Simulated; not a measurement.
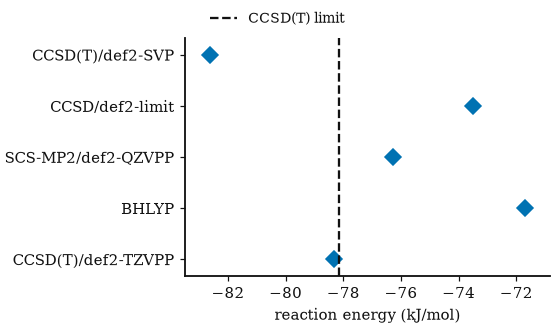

Electronic reaction energy of CH₆SeSi (C[Se][SiH3]) + CH₃ ([CH3]) [doublet] → CH₅SeSi (C[Se][SiH2]) [doublet] + CH₄ (C) (SMILES in brackets) at several levels (functionals in def2-TZVPP unless a basis is named), isolated molecules at PBE0-D4 triple-zeta geometries, minima by their frequencies, no zero-point or thermal terms. The line is frozen-core CCSD(T) at the basis limit (MP2 extrapolated from triple and quadruple zeta, plus CCSD(T) less MP2 in a smaller set). The distance of CCSD(T)/def2-SVP, SCS-MP2/def2-QZVPP and CCSD(T)/def2-TZVPP to the limit includes basis error.

**What do zero-point energy and temperature add?**

Zero-point change 14.6 kJ/mol; at 298.15 K and 1 bar the CCSD(T) limit plus thermal terms gives an enthalpy of reaction of −64.5 and a free energy of −62.5 kJ/mol (harmonic PBE0-D4 modes, ideal gas).

**Which level comes closest to the line (CCSD(T) limit), and which misses most?**

Closest CCSD(T)/def2-TZVPP (−78.3 kJ/mol), against −78.1 kJ/mol; farthest BHLYP (−71.7 kJ/mol).

Caveats: no scalar relativity up to krypton; outer-core shells are correlated without core-valence functions, which makes the correlated values less sure.
